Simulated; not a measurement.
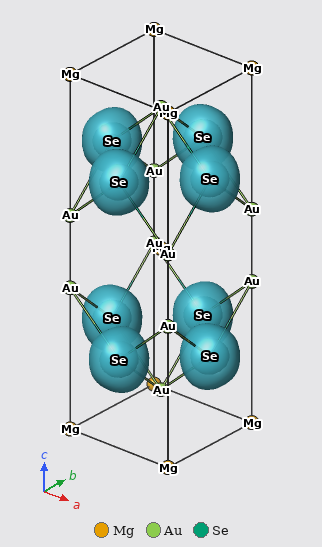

*MgAu₂Se₂. Isosurface of the ELF at 0.7 (cyan), seen at an oblique angle. Core shells and regions of very low density are left out. Sticks mark near contacts.*

Space group I4/mmm; a cell that goes back to a database of computed crystals (as listed there, or changed since), not necessarily the ambient phase; started from the CaSi2Ni2-139 prototype, which need not be the ambient phase.

Method: DFT, PBEsol, plane waves, PAW.

In a PAW calculation such maps are meaningful between the atoms, not at the nuclei.

Q: Describe the localisation domains.

A: At this value the surface marks out four regions wrapped around Se (the valence shell of each), counted in one cell of 10 atoms. Regions shared between cells count once. Along the contacts the grid gives the following. Au–Se (2.77 Å): the ELF is about 0.25 at the midpoint. Mg–Au (3.16 Å): the ELF is about 0.40 at the midpoint.

Timing: the PBEsol relaxation behind this (5 atoms in its input) took 62 s (wall time) on 2 threads of Arm Neoverse V2, with a peak memory of 0.54 GiB. The host was shared with other jobs. The program was a development build.
